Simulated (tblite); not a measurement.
## Molecular dynamics, with input and output: C₂H₇BO₂

C₂H₇BO₂, computed with GFN2-xTB Langevin dynamics, gas phase (tblite 0.8.0).

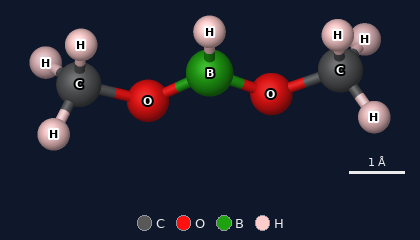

The starting structure (ball-and-stick view, seen at a tilt). Bond lengths as drawn: B–H 1.19 Å, B–O 1.35 Å, C–H 1.09 Å and C–O 1.40 Å.

### Input file
```
{"job": {"kind": "md", "xc": "GFN2-xTB", "basis": "xTB", "temperature": 200, "steps": 2000, "every": 50}, "charge": 0, "multiplicity": 1}
C      2.109133     0.047552    -1.186597
O      0.939077     0.638874    -0.688108
B      0.005210    -0.034722     0.007421
O     -1.058953     0.682010     0.412079
C     -2.127141     0.137109     1.139717
H      2.144970    -1.025721    -0.977173
H      2.974972     0.531027    -0.726622
H      2.148796     0.205324    -2.267205
H      0.113631    -1.196459     0.251033
H     -2.255305     0.713275     2.059432
H     -3.039939     0.213985     0.542759
H     -1.953254    -0.912939     1.392661
```

The first line tells a small driver script what to run in tblite; the rest is the geometry in Å.

Machine: 1 CPU thread, shared host.

Command:
```bash
OMP_NUM_THREADS=1 python <driver script> task.json out
```

### What the program printed
```
t/fs     T/K      E/eV
    0.0   174.3   -470.34866
   25.0    93.0   -470.07908
   50.0   110.2   -470.07642
   75.0   179.7   -470.15724
  100.0   188.2   -470.18500
  125.0   226.1   -470.07749
  150.0   131.1   -469.90042
  175.0   224.0   -469.99352
  200.0   353.7   -470.14146
  225.0   184.7   -469.97306
  250.0   164.9   -469.92947
  275.0   232.4   -470.02725
  300.0   214.9   -470.13670
  325.0   175.4   -470.02866
  350.0   173.0   -470.09350
  375.0   131.6   -470.16025
  400.0   167.3   -470.14875
  425.0   171.4   -470.20063
  450.0   281.2   -470.11173
  475.0   296.4   -469.96103
  500.0   283.7   -470.01359
  525.0   435.7   -470.10127
  550.0   342.5   -470.02111
  575.0   252.3   -469.95266
  600.0   235.2   -469.99027
  625.0   353.7   -469.99711
  650.0   203.2   -469.86819
  675.0   179.6   -469.89841
  700.0   361.5   -470.09241
  725.0   325.9   -470.01060
  750.0   194.4   -469.88645
  775.0   239.8   -470.04492
  800.0   231.3   -470.01877
  825.0   236.4   -470.05202
  850.0   188.8   -469.97142
  875.0   252.1   -469.98906
  900.0   313.0   -470.07284
  925.0   249.4   -469.90154
  950.0   261.5   -469.78808
  975.0   306.3   -469.92877
 1000.0   247.0   -469.96364
```

### Trajectory as extended XYZ (Å, eV, eV/Å), 18 of the 41 frames kept, from step=0 to step=40
```
12
Properties=species:S:1:pos:R:3:forces:R:3 step=0 time_fs=0.0 energy=-470.34866 temperature=174.3
C     2.1091    0.0476   -1.1866    0.0024  -0.0011   0.0048
O     0.9391    0.6389   -0.6881   -0.0009  -0.0036  -0.0022
B     0.0052   -0.0347    0.0074   -0.0029   0.0025   0.0008
O    -1.0590    0.6820    0.4121   -0.0016   0.0027   0.0024
C    -2.1271    0.1371    1.1397    0.0017  -0.0070  -0.0053
H     2.1450   -1.0257   -0.9772   -0.0013   0.0010  -0.0005
H     2.9750    0.5310   -0.7266   -0.0001   0.0048   0.0023
H     2.1488    0.2053   -2.2672   -0.0002  -0.0032  -0.0045
H     0.1136   -1.1965    0.2510    0.0017   0.0003  -0.0018
H    -2.2553    0.7133    2.0594    0.0017  -0.0010  -0.0023
H    -3.0399    0.2140    0.5428    0.0011   0.0078   0.0020
H    -1.9533   -0.9129    1.3927   -0.0016  -0.0032   0.0044
12
Properties=species:S:1:pos:R:3:forces:R:3 step=2 time_fs=50.0 energy=-470.07642 temperature=110.2
C     2.0248   -0.0503   -1.2166    0.2488  -0.5569  -0.7024
O     0.9469    0.7260   -0.7044    0.7484  -1.2513   0.3144
B     0.0247    0.0554    0.0462    0.2718  -0.4940  -0.9623
O    -1.0379    0.7189    0.4729   -0.3738   0.7527  -0.0453
C    -2.0799    0.0700    1.1163   -1.0388   0.3927   0.5021
H     1.9567   -1.1406   -1.0093   -0.1373   0.5872   0.4972
H     3.0302    0.2920   -0.9254   -0.5375   0.2180   0.3726
H     2.0311   -0.0468   -2.3125   -0.2828   0.5195  -0.1092
H     0.0281   -1.1574    0.1547    0.3281   0.4576   0.0803
H    -2.2592    0.5806    2.0911   -0.1109  -0.2888  -0.6060
H    -3.0231    0.0265    0.5133    0.6677   0.5311   0.2728
H    -1.8240   -0.9530    1.2903    0.2163  -0.8678   0.3859
12
Properties=species:S:1:pos:R:3:forces:R:3 step=5 time_fs=125.0 energy=-470.07749 temperature=226.1
C     1.9879   -0.0454   -1.4038   -0.6603   0.3660  -0.3065
O     0.9549    0.5407   -0.6615   -0.3587   0.1173   0.0149
B    -0.0308   -0.1174   -0.0203   -0.3146   1.2092  -0.2608
O    -0.9852    0.7170    0.4621    0.2643  -0.3978   0.4360
C    -2.0573    0.3529    1.3012    0.0805  -0.2706   0.1154
H     1.8750   -1.1181   -1.4405   -0.3772  -0.4663  -0.7129
H     2.8754    0.0776   -0.8418    1.3278   0.6062   0.3774
H     2.0319    0.4875   -2.3879    0.0714  -0.7580   0.6802
H    -0.1327   -1.2598    0.0302    0.0830  -0.9590   0.1356
H    -2.0131    1.0026    2.1838   -0.4128   0.3706  -0.3669
H    -2.9635    0.4595    0.6757    0.1379   0.0036   0.7317
H    -2.0119   -0.6593    1.7663    0.1587   0.1787  -0.8441
12
Properties=species:S:1:pos:R:3:forces:R:3 step=7 time_fs=175.0 energy=-469.99352 temperature=224.0
C     1.9418   -0.0623   -1.4855    0.1090  -1.6830   3.0912
O     0.8582    0.4752   -0.7812   -0.1711   0.8383   0.1649
B     0.0365   -0.0971    0.1113   -0.0066  -0.8502  -0.6602
O    -0.9783    0.7174    0.4830    1.3012  -0.2935  -0.5701
C    -1.9771    0.4309    1.3589   -1.0685  -0.1499   1.3622
H     1.9045   -1.1673   -1.3630   -0.0420   0.2160  -0.6171
H     2.8751    0.1972   -0.9492   -0.1747   0.4278  -0.5962
H     1.8416    0.2696   -2.4572    0.3047   0.4883  -1.9100
H     0.1847   -1.3255    0.3131   -0.3638   1.0576   0.2820
H    -1.8965    1.0853    2.2495   -0.2419   0.2482  -0.4308
H    -2.9515    0.5560    0.8552    0.2222   0.1023   0.2802
H    -1.9495   -0.5658    1.8100    0.1317  -0.4019  -0.3962
12
Properties=species:S:1:pos:R:3:forces:R:3 step=9 time_fs=225.0 energy=-469.97306 temperature=184.7
C     1.9277   -0.0652   -1.5455   -1.9217   0.7112  -1.4383
O     0.7395    0.4891   -0.9525    0.3426  -0.9346   0.9551
B     0.1342    0.0412    0.2051   -0.4410   1.3686  -1.3949
O    -1.0217    0.7044    0.4841    0.1216   0.4536  -0.1379
C    -1.8874    0.2911    1.5245    0.3878   0.6554  -0.5108
H     2.1263   -1.0937   -1.2889   -0.0975  -0.2720   0.2517
H     2.7589    0.5657   -1.2934    0.4269   0.2461  -0.0101
H     1.6731    0.0044   -2.6690    0.7763  -0.1725   1.3957
H     0.4564   -0.8122    0.8985    0.5991  -0.8061   0.3062
H    -1.8798    0.9855    2.3764    0.5804  -0.4091  -0.0098
H    -2.9003    0.3133    1.1812   -0.7298   0.0101  -0.6079
H    -1.6070   -0.7209    1.6818   -0.0446  -0.8507   1.2010
12
Properties=species:S:1:pos:R:3:forces:R:3 step=12 time_fs=300.0 energy=-470.13670 temperature=214.9
C     1.9407    0.2708   -1.5406    0.0553   1.9609   0.4724
O     0.6514    0.5189   -1.0152    0.1095  -0.2063  -0.7780
B     0.1343    0.0670    0.1269   -0.1442  -0.0513   0.4998
O    -1.1319    0.4690    0.4473    0.8182  -0.1604  -0.3251
C    -1.7392    0.1204    1.6623    0.0899  -0.4834  -0.5020
H     2.6044   -0.2461   -0.8571    0.1479   0.2944   0.5057
H     2.3052    1.2938   -1.8619    0.1248  -0.8980   0.6767
H     1.9791   -0.2910   -2.4321   -0.7628  -0.9144  -1.1315
H     0.7811   -0.6212    0.8650   -0.1402   0.0209  -0.0121
H    -2.0162    1.0131    2.1694   -0.0276   0.9273   0.6074
H    -2.6769   -0.3784    1.4211    0.0139  -0.4675   0.0957
H    -1.0734   -0.4851    2.2912   -0.2848  -0.0221  -0.1091
12
Properties=species:S:1:pos:R:3:forces:R:3 step=14 time_fs=350.0 energy=-470.09350 temperature=173.0
C     1.8484    0.4601   -1.6003    0.4189  -1.1431   0.5239
O     0.5959    0.6518   -0.9855    0.3901  -0.1474  -0.8206
B     0.1997    0.0820    0.1604    0.0987   0.0247   0.4552
O    -1.1277    0.2081    0.4142    0.8403  -0.0367   0.0002
C    -1.6594    0.0437    1.7051   -1.6530   1.2413  -1.0834
H     2.6357    0.2651   -0.8565   -0.0901   0.2690   0.0512
H     2.1449    1.2554   -2.2460   -0.1534   1.0770  -0.0606
H     1.8882   -0.4156   -2.2624   -0.5586  -0.2395   0.1419
H     0.9847   -0.4310    0.9556   -0.4753   0.2510  -0.4671
H    -2.1931    1.0390    1.9021    0.6778  -1.2143   0.2832
H    -2.4354   -0.7301    1.6124    0.2033   0.0384   0.3966
H    -0.9058   -0.1858    2.4239    0.3012  -0.1204   0.5795
12
Properties=species:S:1:pos:R:3:forces:R:3 step=16 time_fs=400.0 energy=-470.14875 temperature=167.3
C     1.7754    0.5158   -1.6444    0.7867  -0.2925  -0.8947
O     0.5182    0.5946   -1.0403    0.5728   0.0760  -1.2376
B     0.2655    0.0922    0.1603   -0.9613   0.5312   0.4547
O    -1.0218    0.2700    0.5121   -0.2713   0.0968  -0.5652
C    -1.6735   -0.0301    1.6969    1.5703  -1.2618   0.7693
H     2.5686    0.2340   -0.9266   -0.3170  -0.1729  -0.2087
H     2.0837    1.4963   -2.0527   -0.4103  -0.2127   0.1070
H     1.7847   -0.2200   -2.5242   -0.1709   0.7548   1.1575
H     1.1054   -0.2865    0.8524    0.4935  -0.5116   0.6030
H    -2.3018    0.7678    1.9880   -0.6076   0.9430   0.2461
H    -2.2628   -0.9397    1.6057   -0.2049  -0.1735  -0.2278
H    -0.9153   -0.2374    2.4951   -0.4800   0.2233  -0.2036
12
Properties=species:S:1:pos:R:3:forces:R:3 step=19 time_fs=475.0 energy=-469.96103 temperature=296.4
C     1.8189    0.3986   -1.5674    0.3340  -0.4070   0.3906
O     0.4654    0.3358   -1.2061    0.4205  -0.3313   1.4023
B     0.1992    0.1800    0.1253   -0.8707   1.0243  -0.1852
O    -1.1064    0.3698    0.4724    0.1568  -0.8379   1.1507
C    -1.5180    0.1450    1.8268   -2.0521   0.1083  -0.5163
H     2.5325   -0.0295   -0.8195   -0.6815  -0.0893  -0.5110
H     2.1251    1.4110   -1.6899    0.1113   1.1409  -0.0821
H     1.8929   -0.0658   -2.5270    0.3253  -0.6136  -0.5688
H     1.0107    0.1461    1.0019    0.0913  -0.3272  -0.3833
H    -2.4192    0.8609    2.0214    1.2987  -1.3963  -0.3430
H    -1.7859   -0.9390    2.0460   -0.1720   1.1149  -0.7516
H    -0.7850    0.3430    2.5671    1.0383   0.6143   0.3978
12
Properties=species:S:1:pos:R:3:forces:R:3 step=21 time_fs=525.0 energy=-470.10127 temperature=435.7
C     1.8924    0.3841   -1.5171    0.4848   0.0395  -0.9068
O     0.5628    0.1285   -1.1398    0.0134  -0.2350   1.2056
B     0.1728    0.4073    0.1659   -0.0169   0.0413  -1.1931
O    -1.0806    0.0571    0.4998    0.5535  -0.1867  -0.8656
C    -1.6886    0.4533    1.6679    0.8924  -1.4191   1.2933
H     2.6443   -0.0049   -0.7945   -0.5100   0.1081  -0.3830
H     2.0210    1.4819   -1.5893    0.1831  -0.3991  -0.1154
H     2.0891   -0.0836   -2.5442   -0.3595   0.5533   1.3265
H     0.8808    1.0263    0.8882    0.0382  -0.1213   0.0976
H    -2.4480    1.1202    1.4879   -1.8257   1.8105  -0.7260
H    -2.1656   -0.4034    2.1562    0.2134  -0.2557   0.0197
H    -0.9975    0.9131    2.3674    0.3333   0.0642   0.2471
12
Properties=species:S:1:pos:R:3:forces:R:3 step=24 time_fs=600.0 energy=-469.99027 temperature=235.2
C     1.8943    0.2668   -1.6194   -0.4566  -0.1203   0.5368
O     0.7664   -0.0452   -0.8456   -1.5540  -0.0828   0.4149
B     0.1267    0.5926    0.1922    1.1868  -0.5064  -1.5029
O    -1.0370    0.0284    0.4957   -0.6843   0.2287   0.3187
C    -1.8571    0.6207    1.4756   -0.8182  -0.9134  -0.3305
H     2.6928   -0.1188   -0.9772    0.6966   0.6237  -0.6705
H     1.8560    1.3465   -1.8257    0.7186  -0.2779   0.0716
H     1.8448   -0.2992   -2.5759   -0.0292   0.2777   0.6052
H     0.5060    1.5316    0.7746    0.3694   0.3798   0.0280
H    -2.6018    1.3027    1.0438    0.4196   0.1413  -0.0962
H    -2.4285   -0.1985    1.8959   -0.2519  -0.2977   0.3039
H    -1.3032    1.0751    2.2699    0.4033   0.5473   0.3208
12
Properties=species:S:1:pos:R:3:forces:R:3 step=26 time_fs=650.0 energy=-469.86819 temperature=203.2
C     1.9176    0.2676   -1.5226   -0.9966  -0.3731   1.3062
O     0.7930   -0.2561   -0.7993    0.2045   0.1555  -0.3710
B     0.1110    0.5968   -0.0264   -0.0286   0.4369   0.7014
O    -1.0538    0.1537    0.4894    0.2311   0.3578   0.8733
C    -1.8899    0.6778    1.5260    0.0438   0.8728  -0.8267
H     2.7310   -0.3745   -1.2033    0.3768  -0.0278  -0.6638
H     2.1068    1.3018   -1.1760    0.0839  -0.3649  -0.5215
H     1.5606    0.2014   -2.5353    0.7619   0.1057  -0.5840
H     0.7219    1.6478    0.1223   -0.9978  -0.0974   0.4807
H    -2.7762    1.0615    0.9842   -0.0620  -0.4927   0.4969
H    -2.1104   -0.1071    2.2537   -0.1168  -0.0148  -0.3687
H    -1.5343    1.5644    2.1019    0.4998  -0.5581  -0.5227
12
Properties=species:S:1:pos:R:3:forces:R:3 step=28 time_fs=700.0 energy=-470.09241 temperature=361.5
C     1.8772    0.2321   -1.6163   -1.2444   0.5494   1.0059
O     0.7736   -0.1451   -0.7902    0.5231  -1.0370  -0.5101
B    -0.0252    0.5911   -0.0362    1.6781   1.7753  -0.3228
O    -1.0113    0.0195    0.6036   -0.5197  -1.0095   0.1297
C    -1.7483    0.7283    1.4992   -1.4971   0.5467   1.7879
H     2.6235   -0.5418   -1.5070    0.0998  -0.2073  -0.3303
H     2.2931    1.1847   -1.2457   -0.1145  -0.1390  -0.3897
H     1.4141    0.3191   -2.6011    0.7336   0.0530  -0.1974
H     0.2372    1.7734    0.1547   -0.1579  -0.3236  -0.1641
H    -2.8203    0.6777    1.2518    0.0989  -0.1399  -0.0993
H    -1.6563    0.3279    2.5432    0.1332   0.0034  -0.6904
H    -1.5086    1.7984    1.5720    0.2668  -0.0714  -0.2192
12
Properties=species:S:1:pos:R:3:forces:R:3 step=31 time_fs=775.0 energy=-470.04492 temperature=239.8
C     1.7334    0.3483   -1.7039    0.9560   1.2976  -1.3261
O     0.7674   -0.0423   -0.8667   -2.5719   0.4867   2.1757
B    -0.0050    0.7347   -0.0161    0.8199  -0.9138  -0.6570
O    -0.7930   -0.0559    0.7437   -0.5512   0.7141   0.2394
C    -1.8341    0.4852    1.5347   -0.4238  -0.2655  -0.0912
H     2.6295   -0.0897   -1.3427    1.3313  -0.4502   0.0688
H     1.9098    1.4445   -1.7884   -0.3049  -0.2836   0.1553
H     1.5141   -0.0295   -2.7000    0.0378  -0.0792  -0.3385
H     0.0472    1.9377    0.0637   -0.0284  -0.5166  -0.1717
H    -2.6100   -0.2963    1.6675    0.1388   0.4975  -0.5727
H    -1.5291    0.6994    2.5426    0.7003   0.1353   0.6093
H    -2.2162    1.4434    1.1351   -0.1039  -0.6223  -0.0914
12
Properties=species:S:1:pos:R:3:forces:R:3 step=33 time_fs=825.0 energy=-470.05202 temperature=236.4
C     1.6647    0.6695   -1.7426    0.2207  -0.3764  -0.1360
O     0.8511   -0.1246   -0.8796   -0.5947   1.4077   0.4329
B    -0.1211    0.5517   -0.0961    2.4136   0.3334  -2.0682
O    -0.7879   -0.1316    0.7753   -1.2269  -0.5275   1.3519
C    -1.7615    0.4559    1.6429    1.1728  -0.3001   0.4211
H     2.7537    0.4319   -1.5529   -1.1105   0.4512   0.0410
H     1.4273    1.7547   -1.6818    0.4285  -0.5954   0.3463
H     1.4569    0.4014   -2.7870   -0.0129  -0.2394   0.1065
H    -0.1656    1.7317   -0.2694   -0.3296  -0.0347   0.1705
H    -2.4808   -0.3402    1.8154   -0.1511   0.1551   0.3247
H    -1.2375    0.7816    2.5993   -0.7090  -0.4446  -0.9561
H    -2.2279    1.3168    1.1795   -0.1008   0.1707  -0.0346
12
Properties=species:S:1:pos:R:3:forces:R:3 step=35 time_fs=875.0 energy=-469.98906 temperature=252.1
C     1.6314    0.7162   -1.7977   -0.5637  -0.6917  -2.2821
O     0.9147    0.1388   -0.8086   -1.8646  -0.8680   1.9126
B    -0.2813    0.5093   -0.2275    0.7863   0.4900  -0.8449
O    -0.6765   -0.2102    0.8364   -0.7770   0.6888   0.4099
C    -1.7323    0.2733    1.6878   -0.8891  -1.5033  -1.4424
H     2.6439    0.7238   -1.5189    1.5308  -0.0900   0.3151
H     1.3316    1.7066   -2.0183   -0.4861   1.3401  -0.2053
H     1.5252    0.1419   -2.7828    0.1278   0.3557   1.0036
H    -0.9293    1.4834   -0.6088    0.4930  -0.5354   0.1471
H    -2.5862   -0.4997    1.6624    1.2634   0.8537   0.3454
H    -1.3079    0.4202    2.6475    0.1655  -0.1834   1.0009
H    -2.1844    1.2113    1.3708    0.2137   0.1435  -0.3599
12
Properties=species:S:1:pos:R:3:forces:R:3 step=38 time_fs=950.0 energy=-469.78808 temperature=261.5
C     1.4926    0.6444   -1.9325    1.6803   3.0908   1.5140
O     1.0146    0.2036   -0.6969   -1.0495  -0.3026   0.6948
B    -0.1696    0.6182   -0.0698    2.2661  -0.1584  -1.8068
O    -0.5919   -0.0711    0.9632    0.0809  -0.7201   0.2740
C    -1.8668    0.0506    1.4463   -0.9971   1.5973   2.4574
H     2.6264    0.8933   -1.7515   -1.6263  -0.4849  -0.4810
H     1.0380    1.6553   -2.2608    0.2924  -1.4437   0.3237
H     1.4114   -0.0929   -2.6727   -0.2631  -0.9042  -0.9220
H    -0.6426    1.5436   -0.5536   -0.8846   0.7859  -0.2378
H    -2.2398   -0.8628    1.8423   -0.0311  -1.3194   0.0046
H    -1.9104    0.7138    2.4063    0.3226  -0.4129  -1.3907
H    -2.6310    0.4326    0.7756    0.2094   0.2723  -0.4302
12
Properties=species:S:1:pos:R:3:forces:R:3 step=40 time_fs=1000.0 energy=-469.96364 temperature=247.0
C     1.5320    0.7245   -1.7657    0.4486  -0.6489  -1.5621
O     1.0038    0.1068   -0.6680   -1.1925   0.0758   0.4425
B    -0.2300    0.5048   -0.2459    0.7702   0.4239   0.1613
O    -0.5398   -0.0377    0.9347   -2.0598   0.4076   0.4773
C    -1.8959    0.1272    1.4438    0.9702  -0.1000   0.1738
H     2.4745    1.1442   -1.5372    1.2709   0.4575   0.4462
H     0.9158    1.5165   -2.1307   -0.6280   0.6130  -0.3911
H     1.7004    0.0061   -2.5969   -0.1850   0.0895   0.3214
H    -0.8845    1.4060   -0.7663    0.3963  -0.7777   0.1442
H    -1.8476   -0.3977    2.4116   -0.6077  -0.2128  -0.6313
H    -2.2161    1.1501    1.6725    0.6771   0.2595  -0.1395
H    -2.6100   -0.1934    0.6751    0.1397  -0.5874   0.5572
```

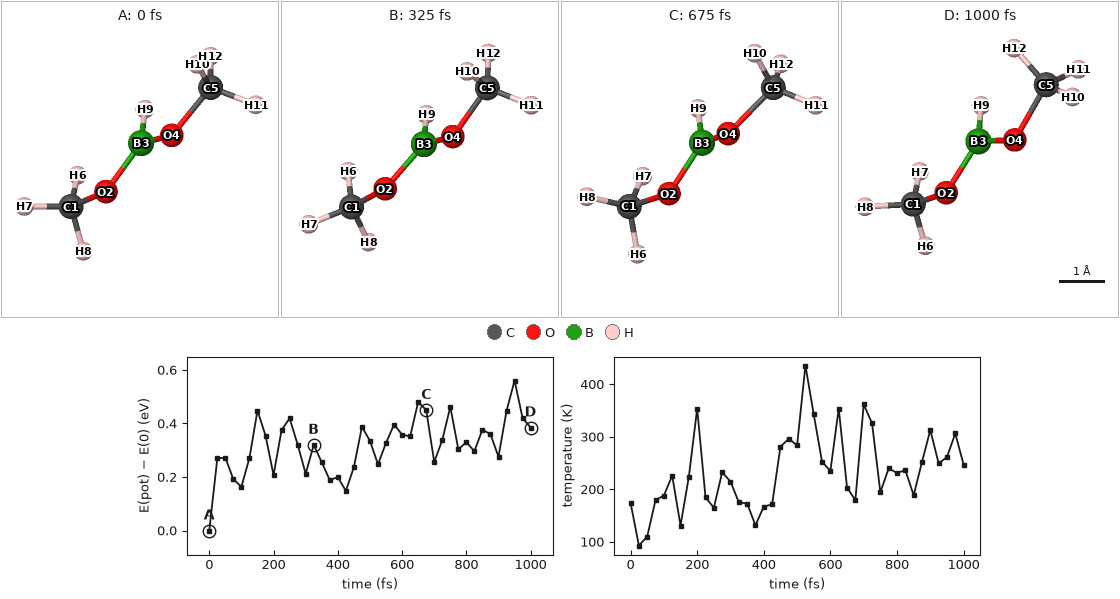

Frames of the molecular dynamics (ball-and-stick, seen at a tilt) above the curves, on which the letters mark them. The trajectory kept here has 41 frames over 1000 fs. The temperature starts at 174 K, ranges from 93 to 436 K and averages 271 K over the second half. The potential energy ends 0.385 eV above its first value. After an unweighted best fit of the last frame on the first, the root-mean-square displacement is 1.05 Å, and H7 has moved furthest (1.93 Å).

### Summary

```tsv
quantity	value
outcome	finished
mean temperature over the second half	271 K
trajectory	41 frames kept, 1000 fs
wall time	18 s
peak memory	0.19 GiB
```
